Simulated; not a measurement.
# BSe2: candidate structures, part 2 of 4

Which of 2 starting structures gives the lowest energy for BSe2? Each is relaxed alike.

DFT PBE, scalar-relativistic, plane waves, PAW.

## (4) The relaxation (candidate A)

input.yaml

```yaml
crystal:
  lattice:
    - [0.0, 4.0131418727, 4.0131418727]
    - [4.0131418727, 0.0, 4.0131418727]
    - [4.0131418727, 4.0131418727, 0.0]
  atoms:
    - { symbol: B, position: [0.5, 0.5, 0.5] }
    - { symbol: B, position: [0.75, 0.75, 0.75] }
    - { symbol: Se, position: [0.125, 0.125, 0.125] }
    - { symbol: Se, position: [0.625, 0.125, 0.125] }
    - { symbol: Se, position: [0.125, 0.125, 0.625] }
    - { symbol: Se, position: [0.125, 0.625, 0.125] }
basis:
  ecutwfc: 420
kpoints:
  mp_grid: { grid: [8, 8, 8] }
hamiltonian:
  xc: pbe
scf:
  occupations: { method: gaussian, width: 0.1 }
output:
  forces: true
  stress: true
  eigenvalues: true
relax:
  adjacent_minimum: "off"
  f_tol: 0.01
  max_steps: 80
  cell: { stress_tol: 0.05 }
```

On the command line:

```bash
$ dft run input.yaml --threads 1 --pin off --max-ram 2560MiB --backend cpu --events-out ev --progress --plain --runs-dir out
```

Output:

```text
Warning: RAYON_NUM_THREADS=1 ignored (pool sized by the plan → 1); use --threads N
Engine: dft, x86_64-unknown-linux-gnu
Pseudopotentials: kind: paw
Pseudopotential: B, paw, valence charge 3, recommended cutoff 420 eV (normal), B.paw
Pseudopotential: Se, paw, valence charge 16, recommended cutoff 420 eV (normal), Se.paw
Functional definition: PBE
  parameter kappa = 0.804
  parameter beta = 0.06672455060314922
  exchange = pbe_x(kappa = kappa, mu = beta*pi^2/3)
  correlation = pbe_c(beta = beta)
Crystal: 6 atoms, lattice volume = 129.266 Å³
Basis set: ecut = 420 eV, 2565 PW (Γ), exchange–correlation on 80×80×80 points (8 copies of the dense FFT grid, shifted against one another)
Bands: 42, of which v1, the nominal top of the filled ones, is band 35 counted from 1 (34 counted from 0)
Symmetry: 48 space group operations
Space group: Fd-3m (ITA 227), of the structure as read, at distance tolerance 5.1e-5 Å
k-points: 29 of 512
Non-local potential: B, projectors of the file, l = 0: 2, l = 1: 2, l = 2: 1
Non-local potential: Se, projectors of the file, l = 0: 2, l = 1: 2, l = 2: 3, l = 3: 1
PAW form: soft (Blöchl's): semilocal exchange-correlation on the pseudo side does not see the compensation charge
PAW one-centre angular grid: B, 110 points (default); XC on 64 Gauss nodes
PAW one-centre angular grid: Se, 590 points (default); XC on 64 Gauss nodes
Initial density: superposition of atomic densities (neutral atoms: chi_scale 0, normalization atom), corrected by the library's trained network
Initial wavefunctions: pseudopotential atomic-orbital guess
Functional: x = pbe(κ = 0.804, μ = 0.2195149727645171), c = pbe(β = 0.06672455060314922)
SCF iter   1: F=—  HF=-22177.278438 eV  |F-HF|=—  |Δ(HF+E_count)|=         —  Δρ=2.89e-3  dr2=3.57e-2  ethr=1.77e-3  ⟨swp⟩=7.4  Hψ=4410  notcnv=0
preconditioner: auto → Kerker (q_TF=auto, 2.463 Å⁻¹)  [metal: Δε(μ)=0.015 eV  Ē_g=7.382 eV  σ=0.100 eV  W_gap=0.08  n_scr=26 (ndim 8)  ℏωp=17.9 eV  f_vac=0.000  D(μ)=7.15/eV (n_scr^D=64)]
SCF iter   2: F=—  HF=-22177.274036 eV  |F-HF|=—  |Δ(HF+E_count)|=   4.40e-3  Δρ=1.72e-3  dr2=1.32e-2  ethr=5.10e-5  ⟨swp⟩=1.0  Hψ=1450  notcnv=0
SCF iter   3: F=—  HF=-22177.273006 eV  |F-HF|=—  |Δ(HF+E_count)|=   1.03e-3  Δρ=2.15e-4  dr2=4.95e-5  ethr=1.88e-5  ⟨swp⟩=2.0  Hψ=1323  notcnv=0
SCF iter   4: F=—  HF=-22177.273016 eV  |F-HF|=—  |Δ(HF+E_count)|=   1.01e-5  Δρ=7.58e-5  dr2=6.87e-6  ethr=7.06e-8  ⟨swp⟩=2.0  Hψ=2206  notcnv=0
SCF iter   5: F=—  HF=-22177.273015 eV  |F-HF|=—  |Δ(HF+E_count)|=   5.17e-7  Δρ=2.95e-5  dr2=1.73e-6  ethr=9.82e-9  ⟨swp⟩=2.0  Hψ=2205  notcnv=0
SCF iter   6: F=—  HF=-22177.273015 eV  |F-HF|=—  |Δ(HF+E_count)|=   2.17e-7  Δρ=7.66e-6  dr2=1.30e-7  ethr=2.47e-9  ⟨swp⟩=3.0  Hψ=2310  notcnv=0
SCF iter   7: F=-22177.273015 eV  HF=-22177.273015 eV  |F-HF|=1.13e-9  |Δ(HF+E_count)|=   2.92e-8  Δρ=1.66e-6  dr2=5.49e-9  ethr=1.43e-10  ⟨swp⟩=6.3  Hψ=3904  notcnv=0
SCF 1 converged in 7 iterations: F = -22177.273015 eV  dr2 = 5.49e-9
relax step   1: F+E_penalty+E_count = -22177.27301549 eV  Δ(F+E_penalty+E_count) = +0.000e0 eV  max|allowed force component| = 1.234e-17 eV/Å  Δτ_max = 0.0000 Å  P = -1.789 GPa  Ω = 129.266 Å³  (7 SCF iters, dr2 threshold 1.00e-7 eV, accepted)
Crystal: 6 atoms, lattice volume = 122.335 Å³
Basis set: ecut = 420 eV, 2421 PW (Γ), exchange–correlation on 80×80×80 points (8 copies of the dense FFT grid, shifted against one another)
Initial density: handed on by an earlier stage of this run
Initial wavefunctions: those handed on with the density
iter 1 solved again at ethr=1.86e-4 eV; its pass at ethr=3.10e-3 eV (dr2=1.31e-1 eV) is discarded
SCF iter   1: F=—  HF=-22177.317587 eV  |F-HF|=—  |Δ(HF+E_count)|=         —  Δρ=5.58e-3  dr2=1.31e-1  ethr=1.86e-4  ⟨swp⟩=1.0  Hψ=5584  notcnv=0
preconditioner: auto → Kerker (q_TF=auto, 2.486 Å⁻¹)  [metal: Δε(μ)=0.006 eV  Ē_g=7.507 eV  σ=0.100 eV  W_gap=0.03  n_scr=26 (ndim 8)  ℏωp=18.4 eV  f_vac=0.000  D(μ)=6.64/eV (n_scr^D=58)]
SCF iter   2: F=—  HF=-22177.305674 eV  |F-HF|=—  |Δ(HF+E_count)|=   1.19e-2  Δρ=3.11e-3  dr2=4.35e-2  ethr=1.86e-4  ⟨swp⟩=1.0  Hψ=1218  notcnv=0
SCF iter   3: F=—  HF=-22177.299838 eV  |F-HF|=—  |Δ(HF+E_count)|=   5.84e-3  Δρ=3.54e-4  dr2=2.51e-4  ethr=6.22e-5  ⟨swp⟩=1.6  Hψ=1267  notcnv=0
SCF iter   4: F=—  HF=-22177.299837 eV  |F-HF|=—  |Δ(HF+E_count)|=   1.29e-6  Δρ=1.40e-4  dr2=2.12e-5  ethr=3.59e-7  ⟨swp⟩=2.0  Hψ=2225  notcnv=0
SCF iter   5: F=—  HF=-22177.299824 eV  |F-HF|=—  |Δ(HF+E_count)|=   1.28e-5  Δρ=4.12e-5  dr2=1.84e-6  ethr=3.02e-8  ⟨swp⟩=2.0  Hψ=2243  notcnv=0
SCF iter   6: F=-22177.299824 eV  HF=-22177.299824 eV  |F-HF|=5.58e-8  |Δ(HF+E_count)|=   1.11e-7  Δρ=1.40e-5  dr2=2.38e-7  ethr=8.57e-10  ⟨swp⟩=5.2  Hψ=5002  notcnv=0
SCF 2 converged in 6 iterations: F = -22177.299824 eV  dr2 = 2.38e-7
relax step   2: F+E_penalty+E_count = -22177.29982450 eV  Δ(F+E_penalty+E_count) = -2.681e-2 eV  max|allowed force component| = 8.404e-17 eV/Å  Δτ_max = 0.0000 Å  P = +0.714 GPa  Ω = 122.335 Å³  energy of the carried Pulay correction = +9.520e-4 eV  (6 SCF iters, dr2 threshold 6.00e-7 eV, accepted)
Crystal: 6 atoms, lattice volume = 124.235 Å³
iter 1 solved again at ethr=1.60e-5 eV; its pass at ethr=3.10e-3 eV (dr2=1.12e-2 eV) is discarded
SCF iter   1: F=—  HF=-22177.304978 eV  |F-HF|=—  |Δ(HF+E_count)|=         —  Δρ=1.63e-3  dr2=1.14e-2  ethr=1.60e-5  ⟨swp⟩=2.0  Hψ=4710  notcnv=0
preconditioner: auto → Kerker (q_TF=auto, 2.480 Å⁻¹)  [metal: Δε(μ)=0.020 eV  Ē_g=7.542 eV  σ=0.100 eV  W_gap=0.11  n_scr=26 (ndim 8)  ℏωp=18.2 eV  f_vac=0.000  D(μ)=7.25/eV (n_scr^D=64)]
SCF iter   2: F=—  HF=-22177.303964 eV  |F-HF|=—  |Δ(HF+E_count)|=   1.01e-3  Δρ=9.14e-4  dr2=3.82e-3  ethr=1.60e-5  ⟨swp⟩=1.0  Hψ=1218  notcnv=0
SCF iter   3: F=—  HF=-22177.303460 eV  |F-HF|=—  |Δ(HF+E_count)|=   5.05e-4  Δρ=1.01e-4  dr2=1.58e-5  ethr=5.46e-6  ⟨swp⟩=1.6  Hψ=1262  notcnv=0
SCF iter   4: F=—  HF=-22177.303466 eV  |F-HF|=—  |Δ(HF+E_count)|=   6.52e-6  Δρ=1.89e-5  dr2=4.51e-7  ethr=2.26e-8  ⟨swp⟩=2.0  Hψ=1671  notcnv=0
iter 5 did not close the SCF: its close was put off for the readings that it lacked (scf_convergence_deferred on its scf_iter line)
SCF iter   5: F=-22177.303466 eV  HF=-22177.303466 eV  |F-HF|=4.86e-8  |Δ(HF+E_count)|=   3.35e-7  Δρ=8.66e-6  dr2=8.65e-8  ethr=6.45e-10  ⟨swp⟩=2.0  Hψ=2232  notcnv=0
SCF iter   6: F=-22177.303466 eV  HF=-22177.303466 eV  |F-HF|=3.80e-9  |Δ(HF+E_count)|=   1.55e-8  Δρ=4.00e-6  dr2=2.11e-8  ethr=1.24e-10  ⟨swp⟩=2.3  Hψ=4037  notcnv=0
SCF 3 converged in 6 iterations: F = -22177.303466 eV  dr2 = 2.11e-8
relax step   3: F+E_penalty+E_count = -22177.30346577 eV  Δ(F+E_penalty+E_count) = -3.641e-3 eV  max|allowed force component| = 8.095e-17 eV/Å  Δτ_max = 0.0000 Å  P = -0.045 GPa  Ω = 124.235 Å³  energy of the carried Pulay correction = +6.859e-4 eV  (6 SCF iters, dr2 threshold 6.00e-7 eV, accepted)
Initial wavefunctions: pseudopotential atomic-orbital guess (no wavefunctions were taken with the density)
iter 1 solved again at ethr=4.86e-8 eV; its pass at ethr=3.10e-3 eV (dr2=3.40e-5 eV) is discarded
SCF iter   1: F=—  HF=-22177.302769 eV  |F-HF|=—  |Δ(HF+E_count)|=         —  Δρ=2.18e-5  dr2=2.52e-7  ethr=4.86e-8  ⟨swp⟩=3.0  Hψ=7600  notcnv=0
preconditioner: auto → Kerker (q_TF=auto, 2.480 Å⁻¹)  [metal: Δε(μ)=0.014 eV  Ē_g=7.513 eV  σ=0.100 eV  W_gap=0.08  n_scr=26 (ndim 8)  ℏωp=18.2 eV  f_vac=0.000  D(μ)=7.21/eV (n_scr^D=64)]
SCF iter   2: F=—  HF=-22177.302777 eV  |F-HF|=—  |Δ(HF+E_count)|=   8.11e-6  Δρ=1.25e-5  dr2=6.71e-8  ethr=3.60e-10  ⟨swp⟩=2.0  Hψ=2238  notcnv=0
SCF iter   3: F=—  HF=-22177.302777 eV  |F-HF|=—  |Δ(HF+E_count)|=   2.17e-7  Δρ=5.09e-6  dr2=1.62e-8  ethr=9.58e-11  ⟨swp⟩=2.0  Hψ=1532  notcnv=0
SCF iter   4: F=—  HF=-22177.302777 eV  |F-HF|=—  |Δ(HF+E_count)|=   2.88e-8  Δρ=7.91e-7  dr2=9.08e-10  ethr=2.32e-11  ⟨swp⟩=2.0  Hψ=1663  notcnv=0
SCF iter   5: F=—  HF=-22177.302777 eV  |F-HF|=—  |Δ(HF+E_count)|=  4.22e-10  Δρ=1.98e-7  dr2=9.39e-11  ethr=1.30e-12  ⟨swp⟩=2.7  Hψ=2183  notcnv=0
SCF iter   6: F=-22177.302777 eV  HF=-22177.302777 eV  |F-HF|=7.28e-12  |Δ(HF+E_count)|=  2.18e-11  Δρ=3.01e-8  dr2=1.25e-12  ethr=1.00e-12  ⟨swp⟩=3.8  Hψ=3591  notcnv=0
SCF 4 converged in 6 iterations: F = -22177.302777 eV  dr2 = 1.25e-12
relax step   4: F+E_penalty+E_count = -22177.30277710 eV  Δ(F+E_penalty+E_count) = +6.887e-4 eV  max|allowed force component| = 6.708e-17 eV/Å  Δτ_max = 0.0000 Å  P = -0.045 GPa  Ω = 124.235 Å³  stress off target by 4.54e-2 GPa  SCF on the basis re-selected at this cell (its energy is not comparable with the rows above)  (6 SCF iters)
basis re-selected at this cell: Δ(F+E_penalty+E_count) = +6.887e-4 eV, ΔP = -0.000 GPa vs the last step (what re-selecting the basis moved, of the pressure what is left beyond the Pulay correction that the steps carried, after the strain that the cell walked since its last selection, with what the two solves' SCF thresholds leave and, on support functions, any second-order correction that the steps lacked; it is no measure of the basis error at this ecutwfc). This SCF's stress stands 4.54e-2 GPa from its target on what of the cell is left free (relax.cell.stress_tol is 5.00e-2 GPa) and its largest allowed force component is 6.71e-17 eV/Å (relax.f_tol is 1.00e-2 eV/Å): within both
SCF converged after 6 iterations
Free energy (F): -22177.302777 eV
Harris-Foulkes:  -22177.302777 eV  (|F-HF|=7.28e-12)
Internal energy: -22177.266726 eV  (E = F + TS)
E sigma→0 (E₀):  -22177.284752 eV
Entropy (-TS):   -0.036051 eV (-6.008 meV/atom)
Fermi energy:    8.088849 eV
--- Per-component energies (eV) ---
  E_band       = -1577.485270
  E_kinetic    = 527.214615
  E_local      = -10876.770271  (includes V_loc(G=0)·N_el)
  E_nonlocal   = -2340.839543
  E_hartree    = 5350.458177
  E_xc         = -467.487645
  E_vxc        = -450.994582  (∫ρ·V_xc dr)
  E_paw        = -7805.387482  (= ΣΔE_a)
  E_vpaw       = 862.990608  (= ΣTr[D̂ρ^β])
  E_aug_tail   = -0.002318  (compensation charges beyond the density's cutoff)
  E_ewald      = -6564.452258
  E_smearing   = -0.036051  (= −TS)
  E_closure    = 0.000000  (closes the sum)
  Σ components = -22177.302777   (vs F -22177.302777, Δ=0.00e0)
--- Forces (eV/Å), atoms counted from 1 ---
  atom   1  B      0.00000000     0.00000000    -0.00000000
  atom   2  B     -0.00000000    -0.00000000     0.00000000
  atom   3  Se     0.00000000     0.00000000    -0.00000000
  atom   4  Se     0.00000000     0.00000000    -0.00000000
  atom   5  Se    -0.00000000     0.00000000     0.00000000
  atom   6  Se    -0.00000000     0.00000000     0.00000000
  max |Σ_I F_I| component: 1.39e-17 eV/Å
--- Stress (GPa, compression-positive) ---
       -0.045406       0.000000       0.000000
        0.000000      -0.045406       0.000000
        0.000000       0.000000      -0.045406
  P = ⅓ Tr σ = -0.0454 GPa (-0.454 kbar)
--- Band table (eV; the first three rows and the last of 29) ---
  k-point 0: bands = ["-40.7898", "-40.7699", "-40.7699", "-40.7699", "-40.7537", "-40.7537", "-40.7468", "-40.7468", "-40.7468", "-40.7274", "-40.7274", "-40.7274", "-40.6648", "-40.6648", "-40.6648", "-40.6621", "-40.6621", "-40.6573", "-40.6573", "-40.6573", "-8.2702", "-4.2223", "-4.2223", "-4.2223", "-0.3487", "2.0274", "2.4223", "2.4223", "2.4223", "3.7535", "4.2469", "4.2469", "7.3437", "7.3437", "7.3437", "9.6345", "9.6345", "9.6345", "9.6672", "9.6672", "9.6672", "11.8910"]
  k-point 1: bands = ["-40.7891", "-40.7700", "-40.7696", "-40.7696", "-40.7533", "-40.7533", "-40.7473", "-40.7466", "-40.7466", "-40.7283", "-40.7283", "-40.7274", "-40.6648", "-40.6646", "-40.6646", "-40.6621", "-40.6621", "-40.6576", "-40.6576", "-40.6573", "-8.1998", "-4.5050", "-4.2383", "-4.2383", "-0.0321", "1.6401", "2.5269", "2.5269", "3.0083", "3.6543", "4.2030", "4.2030", "7.5842", "7.5842", "7.6375", "9.1211", "9.1672", "9.1672", "9.6754", "9.6951", "9.6951", "11.4022"]
  k-point 2: bands = ["-40.7873", "-40.7704", "-40.7689", "-40.7689", "-40.7522", "-40.7522", "-40.7487", "-40.7458", "-40.7458", "-40.7306", "-40.7306", "-40.7274", "-40.6648", "-40.6641", "-40.6641", "-40.6621", "-40.6621", "-40.6583", "-40.6583", "-40.6573", "-8.0012", "-5.1128", "-4.2758", "-4.2758", "0.4863", "1.5456", "2.7476", "2.7476", "3.2270", "4.1175", "4.2479", "4.2479", "7.7955", "7.9915", "7.9915", "8.2313", "8.2313", "8.5852", "9.6953", "9.8455", "9.8455", "10.3098"]
  k-point 28: bands = ["-40.7781", "-40.7781", "-40.7662", "-40.7662", "-40.7517", "-40.7517", "-40.7456", "-40.7456", "-40.7389", "-40.7389", "-40.7334", "-40.7334", "-40.6640", "-40.6640", "-40.6622", "-40.6622", "-40.6608", "-40.6608", "-40.6590", "-40.6590", "-6.8241", "-6.8241", "-4.4923", "-4.4923", "1.6165", "1.6165", "2.6920", "2.6920", "5.2265", "5.2265", "5.4990", "5.4990", "5.6739", "5.6739", "7.8824", "7.8824", "8.8808", "8.8808", "9.1224", "9.1224", "9.6993", "9.6993"]
--- Relaxed structure (3 steps of the walk, 3 accepted, 1 SCFs on fresh bases) ---
  F+E_penalty+E_count = -22177.30277710 eV   max|allowed force component| = 6.708e-17 eV/Å   (the final SCF, on the basis selected at the relaxed cell)
  cell:  # Å, volume = 124.2347 Å³
    - [-1.2101508578127026e-33, 3.9603875713840266, 3.9603875713840266]
    - [3.9603875713840266, -1.541350039950916e-33, 3.9603875713840266]
    - [3.9603875713840266, 3.9603875713840266, -4.84060343125081e-34]
  atoms:
    - { symbol: B, position: [0.49999999999999994, 0.49999999999999994, 0.49999999999999994] }
    - { symbol: B, position: [0.7499999999999999, 0.7499999999999999, 0.7499999999999999] }
    - { symbol: Se, position: [0.12499999999999999, 0.12499999999999999, 0.12499999999999999] }
    - { symbol: Se, position: [0.6249999999999999, 0.125, 0.125] }
    - { symbol: Se, position: [0.12499999999999999, 0.12499999999999999, 0.6249999999999999] }
    - { symbol: Se, position: [0.125, 0.6249999999999999, 0.125] }
```

It took 36 s on 1 thread of Intel Xeon Platinum 8488C (Sapphire Rapids), shared host; peak memory 0.48 GiB.

Relaxation path:

```csv
step,energy from step 1 (eV/cell),largest force component (eV/Å),pressure (GPa),volume (Å³)
1,0.0000,0.0000,-1.79,129.27
2,-0.0268,0.0000,0.71,122.34
3,-0.0305,0.0000,-0.04,124.23
4,-0.0298,0.0000,-0.05,124.23
```

Step 1 is the start. Step 4 repeats the geometry before it on a plane-wave basis chosen anew for that cell, so its energy need not be comparable with the rows above.

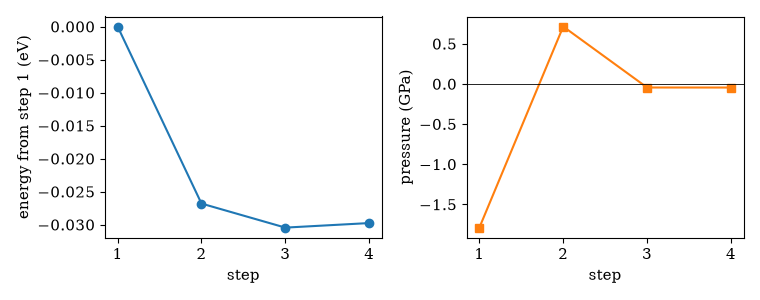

Energy and pressure along the relaxation.

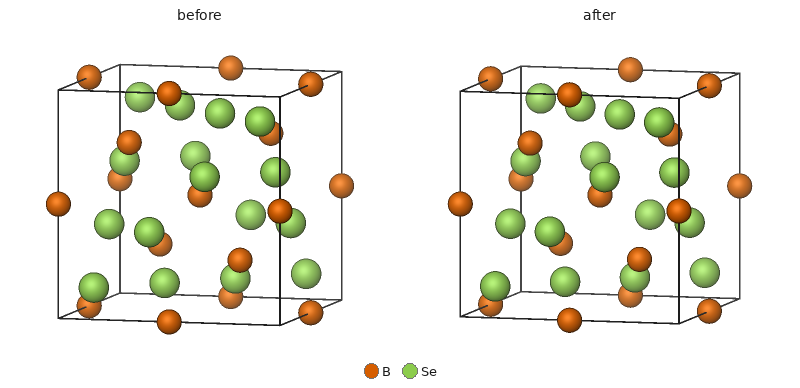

Before and after, at one scale. The change is too small to see at this scale.

Lengths and angles in the start's conventional setting:

|  | before | after | change |
| --- | --- | --- | --- |
| a (Å) | 8.026 | 7.921 | -1.3 % |
| b (Å) | 8.026 | 7.921 | -1.3 % |
| c (Å) | 8.026 | 7.921 | -1.3 % |
| volume (Å³/atom) | 21.54 | 20.71 | -3.9 % |
| shortest distance (Å) | 2.838 | 2.800 | -1.3 % |
| space group (0.01 Å) | Fd-3m | Fd-3m | same |

The run keeps the 48 symmetry operations of the start, so it could not have lowered the symmetry.

## (5) Candidate B: MoSi2 (C11b) type (I4/mmm, No. 139)

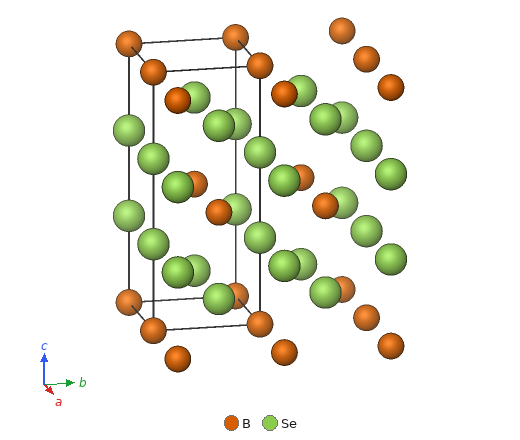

The start of candidate B, seen slightly off an axis (boron orange, selenium green); 2×2×1 cells, with atoms on the faces drawn twice.

```
B Se
1.0
    -1.79385    1.79385    4.40053
     1.79385   -1.79385    4.40053
     1.79385    1.79385   -4.40053
B Se
1 2
Direct
  0.00000 0.00000 0.00000
  0.66500 0.66500 0.00000
  0.33500 0.33500 0.00000
```

## (6) Probe: one point at the start (candidate B)

input.yaml

```yaml
crystal:
  lattice:
    - [-1.7938453748, 1.7938453748, 4.400526935]
    - [1.7938453748, -1.7938453748, 4.400526935]
    - [1.7938453748, 1.7938453748, -4.400526935]
  atoms:
    - { symbol: B, position: [0.0, 0.0, 0.0] }
    - { symbol: Se, position: [0.665, 0.665, 0.0] }
    - { symbol: Se, position: [0.335, 0.335, 0.0] }
basis:
  ecutwfc: 420
kpoints:
  mp_grid: { grid: [8, 8, 8] }
hamiltonian:
  xc: pbe
scf:
  occupations: { method: gaussian, width: 0.1 }
  lower_state_search: "off"
output:
  forces: true
  stress: true
  eigenvalues: true
```

On the command line:

```bash
$ dft run input.yaml --threads 1 --pin off --max-ram 2560MiB --backend cpu --events-out ev --progress --plain --runs-dir out
```

Output, cut to the lines that bear on the results:

```text
Warning: RAYON_NUM_THREADS=1 ignored (pool sized by the plan → 1); use --threads N
[...]
Pseudopotentials: kind: paw
Pseudopotential: B, paw, valence charge 3, recommended cutoff 420 eV (normal), B.paw
Pseudopotential: Se, paw, valence charge 16, recommended cutoff 420 eV (normal), Se.paw
Functional definition: PBE
[...]
Crystal: 3 atoms, lattice volume = 56.641 Å³
[...]
Fermi energy:    8.715810 eV
[...]
--- Forces (eV/Å), atoms counted from 1 ---
  atom   1  B      0.00000000    -0.00000000     0.00000000
  atom   2  Se     0.00000000     0.00000000    -0.67017483
  atom   3  Se    -0.00000000    -0.00000000     0.67017483
[...]
--- Stress (GPa, compression-positive) ---
       -5.517578       0.000000      -0.000000
        0.000000      -5.517578      -0.000000
        0.000000      -0.000000      -7.333143
  P = ⅓ Tr σ = -6.1228 GPa (-61.228 kbar)
--- Band table (eV; the first three rows and the last of 59) ---
[... band rows left out ...]
[...]
```

Wall time 2.8 s (1 thread of Intel Xeon Platinum 8488C (Sapphire Rapids), shared host); peak memory 0.38 GiB.

Read-out: pressure -6.1 GPa, largest force 0.67 eV/Å, gap on this mesh none (metal). With stress or forces this large, a rough relaxation on a coarse mesh goes ahead of the careful one.

(Continued in part 3 of 4.)
